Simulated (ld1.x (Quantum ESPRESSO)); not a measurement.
# Cr: pseudopotential generation

- system: chromium (Cr, Z = 24), core [Ar], reference valence 3d5 4s1 4p0, valence charge 6.
- method: PAW potential, LDA (PZ), fully relativistic, made with ld1.x (Quantum ESPRESSO) 7.5

## Input file
```
 &input
   title='Cr', zed=24., rel=2, dft='PZ', iswitch=3,
   config='[Ar] 3d5 4s1 4p0', rel_dist='average',
   nld=5, rlderiv=3.55, eminld=-2.0, emaxld=5.0, deld=0.02
 /
 &inputp
   pseudotype=3, lpaw=.true., tm=.true., lloc=-1, rcloc=2.15,
   nlcc=.true., new_core_ps=.true., rcore=0.95,
   which_augfun='PSQ', rmatch_augfun=0.80,
   file_pseudopw='Cr.UPF', file_wfcaegen='ae.wfc', file_wfcncgen='nc.wfc', file_beta='beta', file_chi='chi', file_wfcusgen='us.wfc'
 /
6
4S  1  0   1.00   0.00  2.80  3.20  0.0
4S  1  0   0.00   0.05  2.80  3.20  0.0
4P  2  1   0.00   0.00  3.00  3.25  0.0
4P  2  1   0.00   1.35  3.00  3.25  0.0
3D  3  2   5.00   0.00  0.85  1.15  0.0
3D  3  2   0.00   1.05  0.85  1.15  0.0
 &test
   configts(1)='3d5 4s1 4p0'
 /
```

Hardware: 1 CPU thread, shared host.

Command:
```bash
ld1.x < Cr.in > Cr.out
```

## Output
```
     Program LD1 v.7.5
     --------------------------- All-electron run ----------------------------

     Cr
     dirac relativistic calculation

     atomic number is 24.00
     dft =PZ   lsd =0 sic =0 latt =0  beta=0.20 tr2=1.0E-14
     Exchange-correlation= PZ
                           (   1   1   0   0   0   0   0)
     mesh =1183 r(mesh) =  99.18097 a.u. xmin = -7.00 dx = 0.01250
     1 Ry =  13.60569312 eV, c = 137.03599908

     n l j   nl                  e(Ry)          e(Ha)          e(eV)
     Spin orbit split results
     1 0 0.5 1S 1( 2.00)      -431.1147      -215.5574     -5865.6145
     2 0 0.5 2S 1( 2.00)       -48.8997       -24.4498      -665.3141
     2 1 0.5 2P 1( 2.00)       -41.5940       -20.7970      -565.9151
     2 1 1.5 2P 1( 4.00)       -40.9600       -20.4800      -557.2890
     3 0 0.5 3S 1( 2.00)        -5.4055        -2.7027       -73.5450
     3 1 0.5 3P 1( 2.00)        -3.3828        -1.6914       -46.0254
     3 1 1.5 3P 1( 4.00)        -3.3074        -1.6537       -44.9989
     3 2 1.5 3D 1( 2.00)        -0.2336        -0.1168        -3.1783
     3 2 2.5 3D 1( 3.00)        -0.2279        -0.1139        -3.1003
     4 0 0.5 4S 1( 1.00)        -0.3086        -0.1543        -4.1981
     4 1 0.5 4P 1( 0.00)        -0.0809        -0.0405        -1.1012
     4 1 1.5 4P 1( 0.00)        -0.0789        -0.0394        -1.0731
     Averaged results
     1 0     1S 1( 2.00)      -431.1147      -215.5574     -5865.6145
     2 0     2S 1( 2.00)       -48.8997       -24.4498      -665.3141
     2 1     2P 1( 6.00)       -41.1713       -20.5857      -560.1644
     3 0     3S 1( 2.00)        -5.4055        -2.7027       -73.5450
     3 1     3P 1( 6.00)        -3.3325        -1.6663       -45.3411
     3 2     3D 1( 5.00)        -0.2302        -0.1151        -3.1315
     4 0     4S 1( 1.00)        -0.3086        -0.1543        -4.1981
     4 1     4P 1( 0.00)        -0.0796        -0.0398        -1.0824

     final scf error:  5.6E-15 reached in  28 iterations

     Etot =   -2096.985709 Ry,   -1048.492855 Ha,  -28530.944041 eV

     Ekin =    2120.527134 Ry,    1060.263567 Ha,   28851.241444 eV
     Encl =   -5012.202424 Ry,   -2506.101212 Ha,  -68194.488050 eV
     Eh   =     887.774313 Ry,     443.887156 Ha,   12078.784859 eV
     Exc  =     -93.084732 Ry,     -46.542366 Ha,   -1266.482294 eV

     normalization and overlap integrals

     s(1S/1S) =  1.000000  <r> =   0.0637  <r2> =    0.0055  r(max) =   0.0417
     s(2S/2S) =  1.000000  <r> =   0.2937  <r2> =    0.1020  r(max) =   0.2428
     s(2P/2P) =  1.000000  <r> =   0.2582  <r2> =    0.0822  r(max) =   0.1963
     s(2P/2P) =  1.000000  <r> =   0.2611  <r2> =    0.0839  r(max) =   0.1988
     s(3S/3S) =  1.000000  <r> =   0.9036  <r2> =    0.9446  r(max) =   0.7764
     s(3P/3P) =  1.000000  <r> =   0.9609  <r2> =    1.0935  r(max) =   0.7961
     s(3P/3P) =  1.000000  <r> =   0.9703  <r2> =    1.1150  r(max) =   0.7961
     s(3D/3D) =  1.000000  <r> =   1.5049  <r2> =    3.2578  r(max) =   0.8369
     s(3D/3D) =  1.000000  <r> =   1.5164  <r2> =    3.3139  r(max) =   0.8369
     s(4S/4S) =  1.000000  <r> =   3.3940  <r2> =   13.4291  r(max) =   2.7441
     s(4P/4P) =  1.000000  <r> =   5.0051  <r2> =   30.0372  r(max) =   3.8457
     s(4P/4P) =  1.000000  <r> =   5.0552  <r2> =   30.6392  r(max) =   3.8940

     ------------------------ End of All-electron run ------------------------

     --------------------- Generating PAW atomic setup --------------------

      Generating local potential from pseudized AE potential:
      Matching radius rcloc =   2.1500

      Local pseudo, rcloc= 2.164 Estimated cut-off energy=     5.23 Ry

      Computing core charge for nlcc:

       r > 0.96 : true rho core
      Core charge pseudized with two Bessel functions
      Integrated core pseudo-charge :  10.04

     Fully relativistic calculation: |psi|^2

     Wfc 4S LC norm =  0.99997675 SC norm =  0.00002199 missing  0.00000127
     Speed at rcutus      0.263 a.u.,  v/c =  0.001922,  (v/c)^2 =  0.00000369

     Wfc 4P LC norm =  0.99998955 SC norm =  0.00001034 missing  0.00000011
     Speed at rcutus      0.299 a.u.,  v/c =  0.002181,  (v/c)^2 =  0.00000475

     Wfc 4P LC norm =  0.99998975 SC norm =  0.00000805 missing  0.00000220
     Speed at rcutus      0.297 a.u.,  v/c =  0.002166,  (v/c)^2 =  0.00000469

     Wfc 3D LC norm =  0.99987415 SC norm =  0.00012584 missing  0.00000000
     Speed at rcutus      1.647 a.u.,  v/c =  0.012021,  (v/c)^2 =  0.00014450

     Wfc 3D LC norm =  0.99987531 SC norm =  0.00012421 missing  0.00000048
     Speed at rcutus      1.645 a.u.,  v/c =  0.012006,  (v/c)^2 =  0.00014415
      Wfc-us  4S rcutus= 3.228  Estimated cut-off energy=     4.46 Ry
      Wfc-us  4S rcutus= 3.228  Estimated cut-off energy=     5.33 Ry
      Wfc-us  4P rcutus= 3.228  Estimated cut-off energy=     7.01 Ry
      Wfc-us  4P rcutus= 3.228  Estimated cut-off energy=     7.00 Ry
      Wfc-us  4P rcutus= 3.228  Estimated cut-off energy=    11.35 Ry
      Wfc-us  4P rcutus= 3.228  Estimated cut-off energy=    11.23 Ry
      Wfc-us  3D rcutus= 1.158  Estimated cut-off energy=    84.09 Ry
      Wfc-us  3D rcutus= 1.158  Estimated cut-off energy=    84.07 Ry
      Wfc-us  3D rcutus= 1.158  Estimated cut-off energy=    89.34 Ry
      Wfc-us  3D rcutus= 1.158  Estimated cut-off energy=    89.26 Ry

     Required augmentation: PSQ   radius:    0.800000

     Q pseudized with Bessel functions
     Expected ecutrho=     613.2646 due to l1=  2   l2=  2

 %%%%%%%%%%%%%%%%%%%%%%%%%%%%%%%%%%%%%%%%%%%%%%%%%%%%%%%%%%%%%%%%%%%%%%%%%%%%%%
     Error in routine new_paw_hamiltonian (1):
     negative rho
 %%%%%%%%%%%%%%%%%%%%%%%%%%%%%%%%%%%%%%%%%%%%%%%%%%%%%%%%%%%%%%%%%%%%%%%%%%%%%%

     stopping ...
```

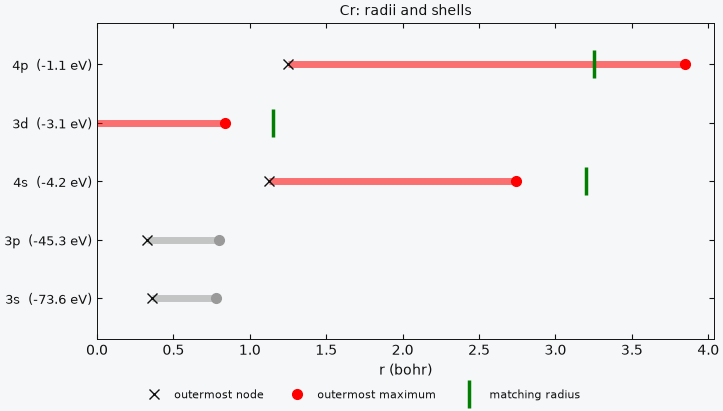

*Outer shells of the all-electron reference atom: each bar runs from the outermost node (or the nucleus) to the outermost maximum of u(r); the tick is the radius chosen for the pseudo-wave. Shells without a tick have no pseudo-wave of their own. Levels, nodes and maxima are from ld1.x, scalar-relativistic.*

- Radii against the shells: 4s: 3.20 bohr, outside the maximum; 3d: 1.15 bohr, outside the maximum; 4p: 3.25 bohr, between node and maximum.

## Outcome

| quantity | value |
| --- | --- |
| outcome | ended with an error |

## What went wrong

The generator stopped with the message “new_paw_hamiltonian: negative rho”. In words: the spherical valence density built from the smooth waves and the augmentation charge turned negative at some radius.

Time and hardware: the calculation behind this lasted 0.15 s of wall time on one thread (processor not recorded).
